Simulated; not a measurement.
## Run report: GeH$_{2}$F$_{2}$, geometry relaxation

GeH$_{2}$F$_{2}$, computed with RKS B3LYP-D4/def2-SVP.

The input holds or restrains some coordinates. It belongs to a series of runs on one base structure; here: pulled along the bonds that form and break, towards end A. Figures and captions count atoms from 1; the log counts them from 0 in places.

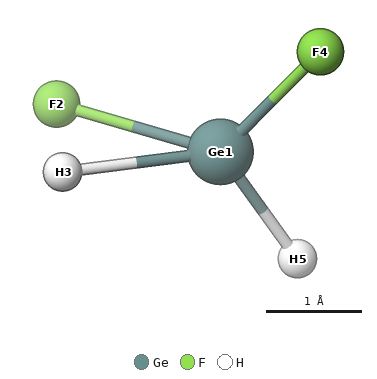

Fig. 1: The starting structure (ball-and-stick view, seen at a tilt; atoms are numbered from 1 in the order of the input). Sticks mark near contacts. Bond lengths as drawn: F–Ge 1.68 to 1.88 Å and Ge–H 1.55 to 1.75 Å.

The input:
```yaml
crystal:
  periodic: [false, false, false]
  atoms:
    - { symbol: Ge, position_ang: [0.0, 0.0, 0.0] }
    - { symbol: F, position_ang: [1.0779, 0.0, 1.5402] }
    - { symbol: H, position_ang: [1.6981, 0.0, 0.4233] }
    - { symbol: F, position_ang: [-0.7913, 1.3709, -0.5594] }
    - { symbol: H, position_ang: [-0.73, -1.2648, -0.5162] }
basis:
  gaussian: { orbitals: def2-SVP }
hamiltonian:
  xc: b3lyp
  dispersion: d4
relax:
  f_tol: 0.15
  max_steps: 25
  restrain:
    - { distance: [1, 2], at: 2.12, k: 30.0 }
    - { distance: [0, 1], at: 1.68, k: 30.0 }
    - { distance: [0, 2], at: 1.55, k: 30.0 }
output:
  orbitals: {}
```

Run on 2 threads of Arm Neoverse V1, 24 GiB of memory available, shared host.

Run as:
```bash
dft run input.yaml --threads 2 --pin off --max-ram 3072MiB --backend cpu --events-out ev --progress --plain --runs-dir out
```

Log:
```
The last accepted step is kept in [file] (removed where the run ends without a failure and the disk answers)
Engine: dft, aarch64-unknown-linux-gnu
Functional definition: B3LYP
  parameter a0 = 0.2
  parameter ax = 0.72
  parameter ac = 0.81
  exchange = (1 - a0 - ax)*slater_x + ax*b88_x + a0*exact_x
  correlation = (1 - ac)*vwn_rpa_c + ac*lyp_c
731 factors; integrals over basis functions are off by at most 3.4e-4 eV
mean field evaluation 1: about -61968.6926 eV, gradient 4.7e1 eV
mean field evaluation 2: about -61956.5897 eV, gradient 9.9e1 eV
mean field evaluation 4: about -61972.0532 eV, gradient 5.9e0 eV
mean field evaluation 8: about -61972.1175 eV, gradient 4.6e-2 eV
mean field evaluation 16: about -61972.1175 eV, gradient 3.6e-5 eV
mean field -61972.11754989 eV, -2277.4333137484 hartree, gradient 3.6e-5 eV, S^2 0.000000; 0 other end points of the search recorded, 0 dependent functions left out
the calculation of the forces begins
reference -61972.11774682 eV, -2277.4333209854 hartree; 26, 26 occupied and 44, 44 virtual orbitals, 731 factors
relax step   1: F+E_penalty+E_count = -61972.21132373 eV  Δ(F+E_penalty+E_count) = +0.000e0 eV  max|allowed force component| = 4.635e0 eV/Å  E_restraint = 11.84591625 eV  max|allowed force component, restraints' pulls added| = 2.593e1 eV/Å  Δτ_max = 0.0000 Å  (26 SCF iters, accepted)
  distance F 1 - H 2 = 1.2775 Å
  distance Ge 0 - F 1 = 1.8799 Å
  distance Ge 0 - H 2 = 1.7501 Å
these checks for a lower state are left out or cut short: starts, cluster_reference, orbital_swaps, neighbouring_geometries, increment
731 factors; integrals over basis functions are off by at most 4.1e-4 eV
mean field -61973.78958708 eV, -2277.4947599819 hartree, gradient 9.0e-5 eV, S^2 0.000000; 0 other end points of the search recorded, 0 dependent functions left out
the calculation of the forces begins
reference -61973.78977826 eV, -2277.4947670076 hartree; 26, 26 occupied and 44, 44 virtual orbitals, 731 factors
relax step   2: F+E_penalty+E_count = -61973.88274222 eV  Δ(F+E_penalty+E_count) = -1.671e0 eV  max|allowed force component| = 2.761e0 eV/Å  E_restraint = 4.16053789 eV  max|allowed force component, restraints' pulls added| = 1.576e1 eV/Å  Δτ_max = 0.1949 Å  (30 SCF iters, accepted)
  distance F 1 - H 2 = 1.6341 Å
  distance Ge 0 - F 1 = 1.8697 Å
  distance Ge 0 - H 2 = 1.6226 Å
these checks for a lower state are left out or cut short: starts, cluster_reference, orbital_swaps, neighbouring_geometries, increment
731 factors; integrals over basis functions are off by at most 5.6e-4 eV
mean field -61974.84850671 eV, -2277.5336745604 hartree, gradient 8.2e-5 eV, S^2 0.000000; 0 other end points of the search recorded, 0 dependent functions left out
the calculation of the forces begins
reference -61974.84869677 eV, -2277.5336815451 hartree; 26, 26 occupied and 44, 44 virtual orbitals, 731 factors
relax step   3: F+E_penalty+E_count = -61974.94230035 eV  Δ(F+E_penalty+E_count) = -1.060e0 eV  max|allowed force component| = 2.031e0 eV/Å  E_restraint = 0.58069775 eV  max|allowed force component, restraints' pulls added| = 5.855e0 eV/Å  Δτ_max = 0.1949 Å  (30 SCF iters, accepted)
  distance F 1 - H 2 = 1.9687 Å
  distance Ge 0 - F 1 = 1.8018 Å
  distance Ge 0 - H 2 = 1.5815 Å
these checks for a lower state are left out or cut short: starts, cluster_reference, orbital_swaps, neighbouring_geometries, increment
731 factors; integrals over basis functions are off by at most 6.2e-4 eV
mean field evaluation 32: about -61975.5636 eV, gradient 2.5e-3 eV
mean field -61975.56362700 eV, -2277.5599547466 hartree, gradient 1.7e-5 eV, S^2 0.000000; 0 other end points of the search recorded, 0 dependent functions left out
the calculation of the forces begins
reference -61975.56381505 eV, -2277.5599616571 hartree; 26, 26 occupied and 44, 44 virtual orbitals, 731 factors
relax step   4: F+E_penalty+E_count = -61975.65851429 eV  Δ(F+E_penalty+E_count) = -7.162e-1 eV  max|allowed force component| = 1.409e0 eV/Å  E_restraint = 0.06165248 eV  max|allowed force component, restraints' pulls added| = 1.001e0 eV/Å  Δτ_max = 0.1948 Å  (28 SCF iters, accepted)
  distance F 1 - H 2 = 2.1715 Å
  distance Ge 0 - F 1 = 1.7179 Å
  distance Ge 0 - H 2 = 1.5456 Å
these checks for a lower state are left out or cut short: starts, cluster_reference, orbital_swaps, neighbouring_geometries, increment
731 factors; integrals over basis functions are off by at most 6.3e-4 eV
mean field -61975.61282506 eV, -2277.5617627420 hartree, gradient 7.9e-5 eV, S^2 0.000000; 0 other end points of the search recorded, 0 dependent functions left out
the calculation of the forces begins
reference -61975.61301295 eV, -2277.5617696468 hartree; 26, 26 occupied and 44, 44 virtual orbitals, 731 factors
relax step   5: F+E_penalty+E_count = -61975.70814030 eV  Δ(F+E_penalty+E_count) = -4.963e-2 eV  max|allowed force component| = 1.942e0 eV/Å  E_restraint = 0.06491826 eV  max|allowed force component, restraints' pulls added| = 1.160e-1 eV/Å  Δτ_max = 0.0666 Å  (24 SCF iters, accepted)
  distance F 1 - H 2 = 2.1768 Å
  distance Ge 0 - F 1 = 1.7012 Å
  distance Ge 0 - H 2 = 1.5244 Å
```

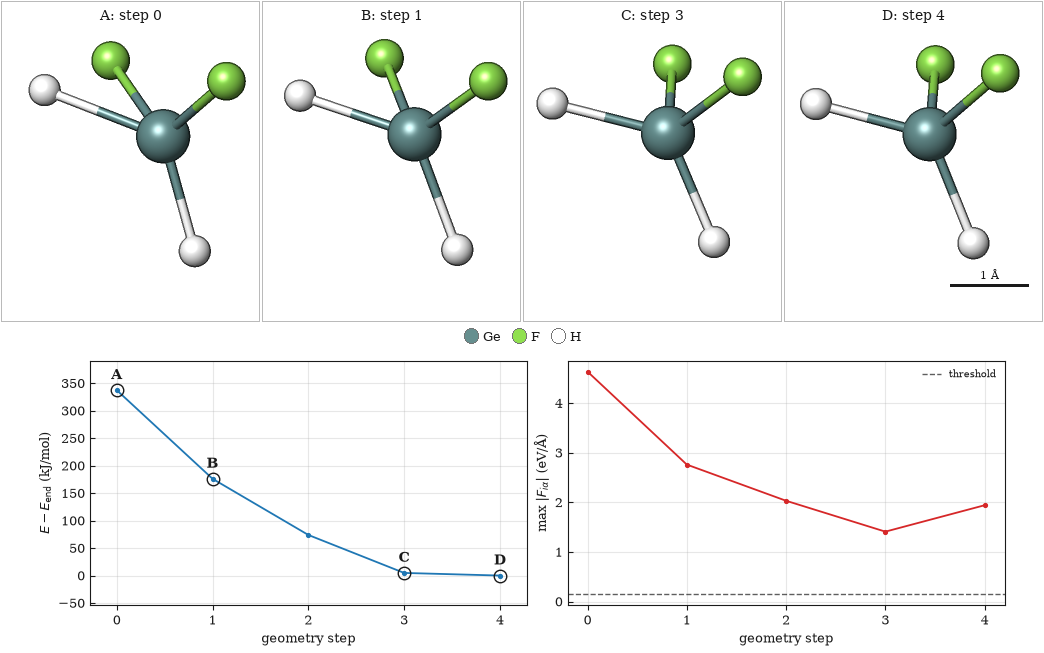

Fig. 2: Frames of the restrained relaxation (ball-and-stick view, seen at a tilt) above the curves, on which the letters mark them (the first geometry is step 0 here and step 1 in the log).

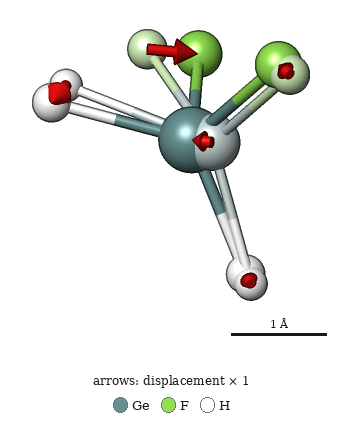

Fig. 3: Start (faint) and end (solid) with the displacements as red arrows, at true length (ball-and-stick view, seen at a tilt). The two geometries are laid on each other by the best rigid fit. The atom that moves furthest after the best rigid fit is F2 (0.55 Å). Largest moves by element: F 0.55 Å, H 0.53 Å, Ge 0.24 Å. Among the contacts that change: Ge1–H3 1.750 → 1.524 Å, Ge1–F2 1.880 → 1.701 Å, Ge1–F4 1.679 → 1.739 Å, Ge1–H5 1.549 → 1.530 Å. Among the angles that change: F2–Ge1–H3 41.0° → 84.7°, F2–Ge1–F4 122.9° → 110.1°, F2–Ge1–H5 122.9° → 113.4°. The energy falls by 337.4 kJ/mol in 4 geometry steps. Largest force component: 4.6 eV/Å at the start, 1.9 eV/Å at the end. (Atoms are counted from 1 in the order of the input.)

```
731 factors; integrals over basis functions are off by at most 6.3e-4 eV
mean field -61975.61282506 eV, -2277.5617627420 hartree, gradient 7.9e-5 eV, S^2 0.000000; 1 other end points of the search recorded, 0 dependent functions left out
the calculation of the forces begins
reference -61975.61301295 eV, -2277.5617696468 hartree; 26, 26 occupied and 44, 44 virtual orbitals, 731 factors
Total energy: -61975.70832819 eV, -2277.5652724172 hartree
Atom 0 at     0.226540    -0.062366     0.055341 Å, force     0.693790     0.102004    -0.702975 eV/Å
Atom 1 at     0.566160    -0.011863     1.721517 Å, force    -0.861493    -0.003724     1.941542 eV/Å
Atom 2 at     1.736009     0.068596    -0.112424 Å, force     0.138000    -0.018295    -1.349477 eV/Å
Atom 3 at    -0.636894     1.369391    -0.423156 Å, force     0.038489    -0.096059     0.094214 eV/Å
Atom 4 at    -0.637114    -1.257658    -0.353378 Å, force    -0.008786     0.016073     0.016697 eV/Å
Dipole moment:     0.053939    -0.382904    -0.319846 e Å
```

Trajectory as extended XYZ (Å, eV, eV/Å), 5 frames, from step=1 to step=5:
```
5
Properties=species:S:1:pos:R:3:forces:R:3 step=1 energy=-61972.21132
Ge    0.0000    0.0000    0.0000    4.6347  -1.7538  -2.6035
F     1.0779    0.0000    1.5402   -1.0694  -0.0588   4.1200
H     1.6981    0.0000    0.4233   -0.5439   0.1720  -2.3812
F    -0.7913    1.3709   -0.5594   -1.8604   1.8414   0.0568
H    -0.7300   -1.2648   -0.5162   -1.1611  -0.2008   0.8080
5
Properties=species:S:1:pos:R:3:forces:R:3 step=2 energy=-61973.88274
Ge    0.1283   -0.0001   -0.0100    2.7608  -1.2504   0.2945
F     0.9376   -0.0021    1.6754   -2.3912   0.0413   1.2841
H     1.7305    0.0040    0.2466   -0.4836   0.2306  -2.6669
F    -0.7992    1.3601   -0.5346   -0.1247   0.3115   0.3921
H    -0.7425   -1.2559   -0.4895    0.2388   0.6670   0.6961
5
Properties=species:S:1:pos:R:3:forces:R:3 step=3 energy=-61974.94230
Ge    0.1897   -0.0149    0.0636    1.2869  -0.5989   0.2201
F     0.7895   -0.0014    1.7625   -2.0313   0.0686   0.3022
H     1.7710    0.0110    0.0560   -0.5528   0.2082  -1.9248
F    -0.7752    1.3448   -0.5197    0.6678  -0.4025   0.6650
H    -0.7202   -1.2333   -0.4745    0.6294   0.7246   0.7376
5
Properties=species:S:1:pos:R:3:forces:R:3 step=4 energy=-61975.65851
Ge    0.2369   -0.0473    0.0581    0.6262   0.1396  -0.4691
F     0.5975   -0.0226    1.7375   -1.0022   0.0535   1.4090
H     1.7727    0.0489   -0.0871   -0.2269   0.0784  -1.3506
F    -0.6934    1.3501   -0.4526    0.4463  -0.2899   0.3096
H    -0.6590   -1.2229   -0.3680    0.1566   0.0184   0.1012
5
Properties=species:S:1:pos:R:3:forces:R:3 step=5 energy=-61975.70814
Ge    0.2265   -0.0624    0.0553    0.6938   0.1020  -0.7030
F     0.5662   -0.0119    1.7215   -0.8615  -0.0037   1.9415
H     1.7360    0.0686   -0.1124    0.1380  -0.0183  -1.3495
F    -0.6369    1.3694   -0.4232    0.0385  -0.0961   0.0942
H    -0.6371   -1.2577   -0.3534   -0.0088   0.0161   0.0167
```

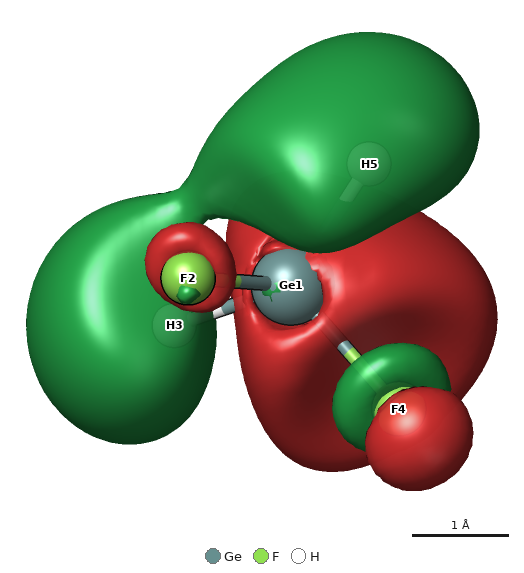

Fig. 4: One frontier orbital at ±0.08 Å⁻³ᐟ² (green and red are the two phases), seen face on. The LUMO, at −0.36 eV. Its weight (Hirshfeld) is mainly on Ge1 (60 %), H3 (15 %), H5 (10 %) and F4 (10 %).

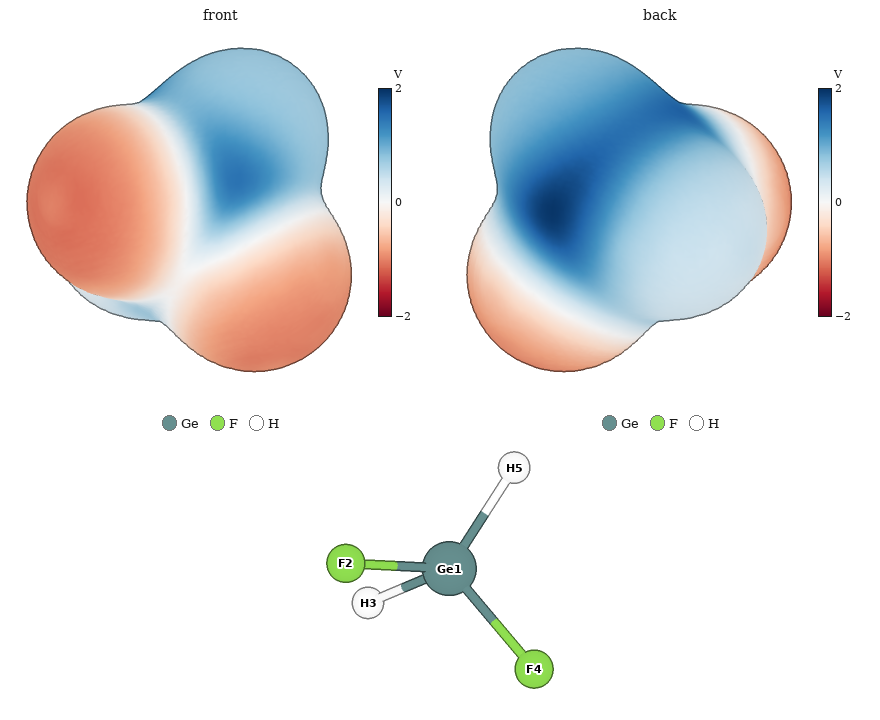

Fig. 5: The electrostatic potential painted on the density surface at 0.001 e/bohr³, seen face on and from behind; red is negative and blue positive. The bare structure is drawn below in the same view.

Key numbers:

```json
{"quantity": "outcome", "value": "converged under the restraints of the input"}
{"quantity": "total energy", "value": "−61975.7083 eV"}
{"quantity": "mean-field energy", "value": "−61975.6130 eV"}
{"quantity": "largest force (length of the vector) at the end, held atoms and coordinates included", "value": "2.124 eV/Å"}
{"quantity": "wall time", "value": "7 s (CPU time 13 s)"}
{"quantity": "peak memory", "value": "0.14 GiB"}
```
